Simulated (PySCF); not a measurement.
# NEVPT2(6,6)/SBKJC (core potential) run of SiH2 (SMILES [SiH2])

What is the vertical singlet–triplet gap of SiH2 at NEVPT2(6,6)/SBKJC (core potential)? Input form: a Python script.

The calculation is run with PySCF 2.14.0.

8 further runs of the same task are left out: 8 set aside as unsound or not needed.

## 1. Starting point

SiH2: 3 atoms, total charge 0, spin state singlet. As SMILES, `[SiH2]`. Geometry: relaxed at PBE0-D4/def2-TZVP.

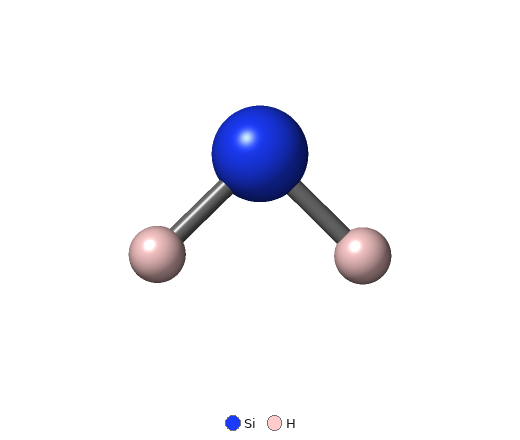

Viewed from a chosen angle; silicon blue, hydrogen pink.

## 2. The energy at NEVPT2(6,6)/SBKJC (core potential)

Contents of job.py:

```python
# [SiH2]
import numpy
from pyscf import gto, scf, mp, mcscf, mrpt

mol = gto.M(
    atom=[
    ('Si', (-0.491200, 0.468600, -0.213600)),
    ('H', (0.840300, 0.578600, 0.522500)),
    ('H', (-0.349100, -1.047200, -0.308900)),
],
    spin=0,
    charge=0,
    verbose=4,
    ecp={'Si': 'sbkjc'},
    basis='sbkjc',
    max_memory=1860,
)

calc0 = scf.RHF(mol)
calc0.conv_tol = 1e-10
calc0.kernel()
if not calc0.converged:
    calc0 = calc0.newton().run(calc0.mo_coeff, calc0.mo_occ)

pt = mp.MP2(scf.addons.convert_to_uhf(calc0)).run()
noons, natorbs = mcscf.addons.make_natural_orbitals(pt)
print('natural occupations', numpy.round(noons[:40], 4))
cas = mcscf.CASSCF(calc0, 6, 6)
cas.fix_spin_(ss=0.0)
cas.natorb = True
cas.kernel(natorbs)
e_pt2 = mrpt.NEVPT(cas).kernel()
e_final = cas.e_tot + e_pt2
print('E = %.10f Eh' % e_final)
```

Command:

```sh
$ OMP_NUM_THREADS=1 python job.py
```

Output:

```text
PySCF version 2.14.0

[INPUT] num. atoms = 3
[INPUT] num. electrons = 6
[INPUT] charge = 0
[INPUT] spin (= nelec alpha-beta = 2S) = 0
[INPUT] symmetry False subgroup None
[INPUT] Mole.unit = angstrom
[INPUT] Symbol           X                Y                Z      unit          X                Y                Z       unit  Magmom
[INPUT]  1 Si    -0.491200000000   0.468600000000  -0.213600000000 AA   -0.928233472386   0.885525661971  -0.403645500207 Bohr   0.0
[INPUT]  2 H      0.840300000000   0.578600000000   0.522500000000 AA    1.587936862472   1.093395535673   0.987381900085 Bohr   0.0
[INPUT]  3 H     -0.349100000000  -1.047200000000  -0.308900000000 AA   -0.659703390086  -1.978921197645  -0.583736399878 Bohr   0.0

nuclear repulsion = 3.01808854715527
number of shells = 8
number of NR pGTOs = 22
number of NR cGTOs = 12
basis = sbkjc
ecp = {'Si': 'sbkjc'}

******** <class 'pyscf.scf.hf.RHF'> ********
method = RHF
initial guess = minao
damping factor = 0
level_shift factor = 0
DIIS = <class 'pyscf.scf.diis.CDIIS'>
diis_start_cycle = 1
diis_space = 8
diis_damp = 0
SCF conv_tol = 1e-10
SCF conv_tol_grad = None
SCF max_cycles = 50
direct_scf = True
direct_scf_tol = 1e-13
Set gradient conv threshold to 1e-05
Initial guess from minao.
init E= -4.17084804939996
  HOMO = -0.150417708119939  LUMO = -0.0145857560993379  gap/eV = 3.69618
cycle= 1 E= -4.78704094902035  delta_E= -0.616  |g|= 0.117  |ddm|= 1.83
  HOMO = -0.35108432104728  LUMO = -0.0212744062988457  gap/eV = 8.97458
[... 13 lines left out ...]
converged SCF energy = -4.79782724521946
[... 32 lines left out ...]
sorting_mo_energy = False
[... 18 lines left out ...]
1-step CASSCF converged in   2 macro ( 16 JK   5 micro) steps
[... 2 lines left out ...]
Natural orbital (expansion on meta-Lowdin AOs) in CAS space
[... 28 lines left out ...]
CASSCF energy = -4.84421609668419
[... 2 lines left out ...]
******** <class 'pyscf.mrpt.nevpt2.NEVPT'> ********
NEVPT2 (3e+3e, 6o), ncore = 0, nvir = 6
root = 0
Natural occ [1.9793198  1.96796588 1.94632889 0.04697987 0.03438194 0.02502362]
Natural orbital (expansion on meta-Lowdin AOs) in CAS space
               #1        #2        #3        #4        #5
0 Si 3s         -0.51058  -0.00005  -0.74092   0.00000   0.00004
0 Si 4s          0.02765  -0.00001  -0.16372   0.00000   0.00002
0 Si 3px        -0.31449   0.34116   0.42954   0.47472  -0.41236
[... 8 lines of this table left out ...]
2 H 2s           0.01173  -0.01834   0.00210   0.00000   0.09039
               #6
0 Si 3s         -0.38611
0 Si 4s         -0.17728
0 Si 3px        -0.40362
0 Si 3py         0.38494
0 Si 3pz        -0.17553
0 Si 4px        -0.11338
0 Si 4py         0.10814
0 Si 4pz        -0.04931
1 H 1s           0.44671
1 H 2s          -0.16064
2 H 1s           0.44662
2 H 2s          -0.16061
<CAS-nat-orb|mo-hf>  1      1       -0.93805531
<CAS-nat-orb|mo-hf>  2      2       -0.99988259
<CAS-nat-orb|mo-hf>  3      3       -0.93790933
<CAS-nat-orb|mo-hf>  4      4       -0.90408707
<CAS-nat-orb|mo-hf>  4      7       -0.42734831
<CAS-nat-orb|mo-hf>  5      5       -0.75813284
<CAS-nat-orb|mo-hf>  5      8       -0.55183481
<CAS-nat-orb|mo-hf>  6      6       -0.49753858
<CAS-nat-orb|mo-hf>  6      9       -0.71777438
Sr    (-1)',   E = -0.00486810087056
Si    (+1)',   E = -0.00000000000000
Sijrs (0)  ,   E = 0.00000000000000
Sijr  (+1) ,   E = -0.00000000000000
Srsi  (-1) ,   E = -0.00000000000000
Srs   (-2) ,   E = -0.00443874796326
Sij   (+2) ,   E = 0.00000000000000
Sir   (0)' ,   E = -0.00000000000000
Nevpt2 Energy = -0.009306848833821
E = -4.8535229455 Eh
```

Wall time 1 s (1 thread of Arm Neoverse V2, shared host); peak memory 0.12 GiB.

## 3. The triplet, same level

Contents of start.xyz:

```xyz
3
H2Si
Si    -0.491200     0.468600    -0.213600
H      0.840300     0.578600     0.522500
H     -0.349100    -1.047200    -0.308900
```

Contents of input.py:

```python
import numpy
from pyscf import gto, scf, mp, mcscf, mrpt

mol = gto.Mole()
mol.atom = 'start.xyz'
mol.ecp = {'Si': 'sbkjc'}
mol.verbose = 4
mol.spin = 2
mol.basis = 'sbkjc'
mol.max_memory = 1860
mol.charge = 0
mol.build()

mf = mol.ROHF()
mf.conv_tol = 1e-10
mf.kernel()
if not mf.converged:
    mf = mf.newton().run(mf.mo_coeff, mf.mo_occ)

pt = mp.MP2(scf.addons.convert_to_uhf(mf)).run()
noons, natorbs = mcscf.addons.make_natural_orbitals(pt)
print('natural occupations', numpy.round(noons[:40], 4))
cas = mcscf.CASSCF(mf, 6, 6)
cas.fix_spin_(ss=2.0)
cas.natorb = True
cas.kernel(natorbs)
e_pt2 = mrpt.NEVPT(cas).kernel()
energy = cas.e_tot + e_pt2
print(f'total energy: {energy:.8f} hartree')
```

Command:

```sh
$ OMP_NUM_THREADS=1 python input.py
```

Output:

```text
PySCF version 2.14.0

[INPUT] num. atoms = 3
[INPUT] num. electrons = 6
[INPUT] charge = 0
[INPUT] spin (= nelec alpha-beta = 2S) = 2
[INPUT] symmetry False subgroup None
[INPUT] Mole.unit = angstrom
[INPUT] Symbol           X                Y                Z      unit          X                Y                Z       unit  Magmom
[INPUT]  1 Si    -0.491200000000   0.468600000000  -0.213600000000 AA   -0.928233472386   0.885525661971  -0.403645500207 Bohr   0.0
[INPUT]  2 H      0.840300000000   0.578600000000   0.522500000000 AA    1.587936862472   1.093395535673   0.987381900085 Bohr   0.0
[INPUT]  3 H     -0.349100000000  -1.047200000000  -0.308900000000 AA   -0.659703390086  -1.978921197645  -0.583736399878 Bohr   0.0

nuclear repulsion = 3.01808854715527
number of shells = 8
number of NR pGTOs = 22
number of NR cGTOs = 12
basis = sbkjc
ecp = {'Si': 'sbkjc'}

******** <class 'pyscf.scf.rohf.ROHF'> ********
method = ROHF
initial guess = minao
damping factor = 0
level_shift factor = 0
DIIS = <class 'pyscf.scf.diis.CDIIS'>
diis_start_cycle = 1
diis_space = 8
diis_damp = 0
SCF conv_tol = 1e-10
SCF conv_tol_grad = None
SCF max_cycles = 50
direct_scf = True
direct_scf_tol = 1e-13
num. doubly occ = 2  num. singly occ = 2
Set gradient conv threshold to 1e-05
init E= -4.17084804939996
  HOMO = -0.0145857560993372  LUMO = 0.163875096045939  gap/eV = 4.85617
cycle= 1 E= -4.749021792269  delta_E= -0.578  |g|= 0.134  |ddm|= 1.38
  HOMO = -0.152657838093168  LUMO = 0.129620687054782  gap/eV = 7.68119
[... 15 lines left out ...]
converged SCF energy = -4.77918802866138
[... 32 lines left out ...]
sorting_mo_energy = False
[... 18 lines left out ...]
1-step CASSCF converged in   2 macro ( 13 JK   5 micro) steps
[... 2 lines left out ...]
Natural orbital (expansion on meta-Lowdin AOs) in CAS space
[... 27 lines left out ...]
CASSCF energy = -4.81680960264837
[... 2 lines left out ...]
******** <class 'pyscf.mrpt.nevpt2.NEVPT'> ********
NEVPT2 (4e+2e, 6o), ncore = 0, nvir = 6
root = 0
Natural occ [1.9769138  1.95611523 1.00518775 1.         0.03439003 0.02739318]
Natural orbital (expansion on meta-Lowdin AOs) in CAS space
               #1        #2        #3        #4        #5
0 Si 3s         -0.68859  -0.00003  -0.55839  -0.00000  -0.00006
0 Si 4s         -0.01759  -0.00000  -0.14047  -0.00000  -0.00003
0 Si 3px        -0.17910   0.34626   0.52230   0.45831   0.40840
[... 8 lines of this table left out ...]
2 H 2s           0.01277  -0.01417  -0.01116  -0.00000  -0.10075
               #6
0 Si 3s         -0.41713
0 Si 4s         -0.19325
0 Si 3px        -0.38158
0 Si 3py         0.36387
0 Si 3pz        -0.16595
0 Si 4px        -0.13516
0 Si 4py         0.12890
0 Si 4pz        -0.05878
1 H 1s           0.44773
1 H 2s          -0.14832
2 H 1s           0.44759
2 H 2s          -0.14828
<CAS-nat-orb|mo-hf>  1      1       -0.99991577
<CAS-nat-orb|mo-hf>  2      2       -0.99992060
<CAS-nat-orb|mo-hf>  3      3       -0.99990775
<CAS-nat-orb|mo-hf>  4      4       -0.99999685
<CAS-nat-orb|mo-hf>  5      5        0.73438439
<CAS-nat-orb|mo-hf>  5      8        0.57050384
<CAS-nat-orb|mo-hf>  6      6       -0.48348758
<CAS-nat-orb|mo-hf>  6      9       -0.73935937
Sr    (-1)',   E = -0.00478196372772
Si    (+1)',   E = -0.00000000000000
Sijrs (0)  ,   E = 0.00000000000000
Sijr  (+1) ,   E = -0.00000000000000
Srsi  (-1) ,   E = -0.00000000000000
Srs   (-2) ,   E = -0.00388137163258
Sij   (+2) ,   E = 0.00000000000000
Sir   (0)' ,   E = -0.00000000000000
Nevpt2 Energy = -0.008663335360304
total energy: -4.82547294 hartree
```

It took 0.8 s on 1 thread of Arm Neoverse V2, shared host; peak memory 0.12 GiB.

## 4. Outcome

Level: NEVPT2(6,6)/SBKJC (core potential).

| quantity | value |
| --- | --- |
| singlet: total energy | -4.85352 Eh |
| singlet: dipole moment (Hartree–Fock density) | 1.11 D |
| singlet: HOMO energy (Hartree–Fock orbitals) | -9.05 eV |
| singlet: LUMO energy (Hartree–Fock orbitals) | -0.05 eV |
| singlet: HOMO–LUMO gap (Hartree–Fock orbitals) | 8.99 eV |
| triplet: total energy | -4.82547 Eh |
| triplet: dipole moment (Hartree–Fock density) | 0.80 D |
| vertical energy of the triplet above the singlet | 0.763 eV |

**Reading.** At this shape the triplet lies 0.76 eV (73.6 kJ/mol) above the singlet. Mulliken charges (singlet) of the mean-field density run from -0.19 on H2 to +0.39 on Si1; they depend strongly on the basis. Mulliken charges (triplet) of the mean-field density run from -0.10 on H2 to +0.20 on Si1.
